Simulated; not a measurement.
## Electronic structure of C5H9F2N in real space

The calculation's input:

```
crystal:
  periodic: [false, false, false]
  atoms:
    - {symbol: C, position_ang: [1.261039, 0.206219, 2.003013]}
    - {symbol: C, position_ang: [0.615742, 0.167608, 0.628976]}
    - {symbol: C, position_ang: [-0.332070, -1.048157, 0.453511]}
    - {symbol: C, position_ang: [0.457818, -1.980300, -0.491819]}
    - {symbol: C, position_ang: [1.677431, -0.016285, -0.514237]}
    - {symbol: F, position_ang: [0.313663, 0.378872, 2.978696]}
    - {symbol: F, position_ang: [1.903176, -0.982499, 2.264059]}
    - {symbol: N, position_ang: [1.217171, -1.100000, -1.385242]}
    - {symbol: H, position_ang: [2.013075, 1.023766, 2.108065]}
    - {symbol: H, position_ang: [0.065682, 1.123936, 0.516735]}
    - {symbol: H, position_ang: [-0.605668, -1.513948, 1.420622]}
    - {symbol: H, position_ang: [-1.274988, -0.723215, -0.032245]}
    - {symbol: H, position_ang: [1.173888, -2.589215, 0.101643]}
    - {symbol: H, position_ang: [-0.179275, -2.679756, -1.068583]}
    - {symbol: H, position_ang: [0.566694, -0.708147, -2.079149]}
    - {symbol: H, position_ang: [1.853572, 0.910080, -1.095044]}
    - {symbol: H, position_ang: [2.650162, -0.309628, -0.061647]}
basis:
  gaussian:
    orbitals: def2-SVPD
hamiltonian:
  xc: {name: PBE0}
output:
  forces: true
  orbitals: {seedname: orbitals}
```

Launched as:

```sh
dft run input.yaml --threads 4 --pin off --max-ram 7830MiB --events-out events.jsonl --progress --plain --runs-dir runs
```

Geometry: PBE-D3(BJ)/def2-SVP.

Computed with isolated molecule in a Gaussian basis; Kohn-Sham density functional theory, functional PBE0.

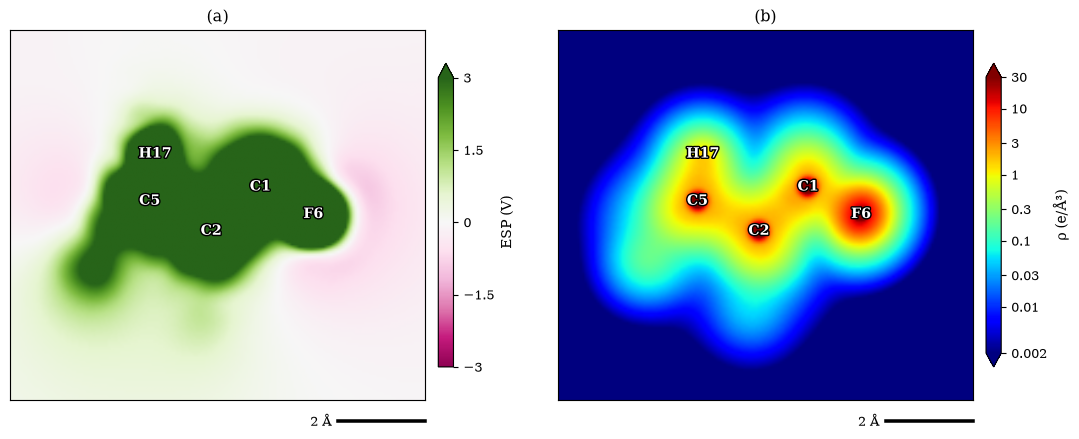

Figure 1. (a) molecular electrostatic potential; (b) total electron density on the plane of atoms C2, C1 and F6.

Describe what can be read from this map.

- The section cuts through C, F and H sites.
- C–F (1.37 Å): ρ is about 2.1 e/Å³ halfway, with its minimum of 1.7 e/Å³ about 0.5 Å from C.
- C–C (1.52 Å): ρ at the midpoint is about 1.8 e/Å³.
- C–C (1.57 Å): ρ is about 1.5 e/Å³ halfway.
- C–H (1.11 Å): the density is about 1.9 e/Å³ at the midpoint.
- In this plane, outside the dense part of the molecule, the potential is most negative (−0.9 V) near F6.

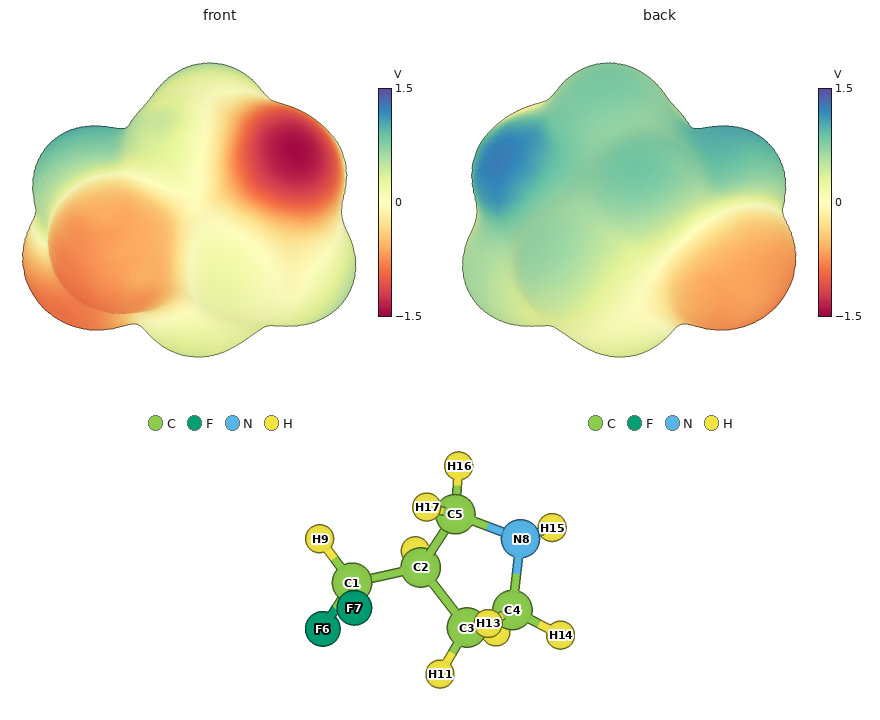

Figure 2. The molecular electrostatic potential painted on the density surface at 0.001 e/bohr³, seen from the front and from behind; the colour scale runs from red (negative) to blue (positive). The bare structure is drawn below in the same view.

Which sites attract a positive test charge, and which a negative one?

A positive charge is drawn to the negative regions and a negative charge to the positive ones. The most negative region (about −1.4 V) lies over N8, the most positive (about +1.2 V) over H15. N8 is a likely acceptor of a hydrogen bond.

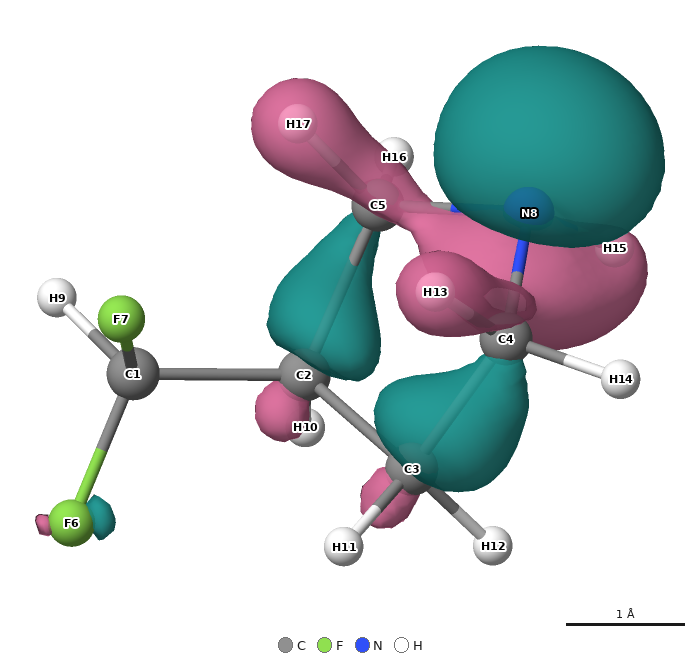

Figure 3. The HOMO at ±0.15 Å⁻³ᐟ² (teal and pink are the two phases), seen at a tilt.

Describe this orbital and give its energy.

By Hirshfeld shares it lies mainly on N8 (about 60 %), C4 (about 5 %) and C5 (about 5 %). Its energy is −6.94 eV.

Cost: the run behind this (17 atoms in its input) took 7.2 s of wall time on 4 threads of Arm Neoverse V1. The host was shared, so the time is rough. The program was a development build.
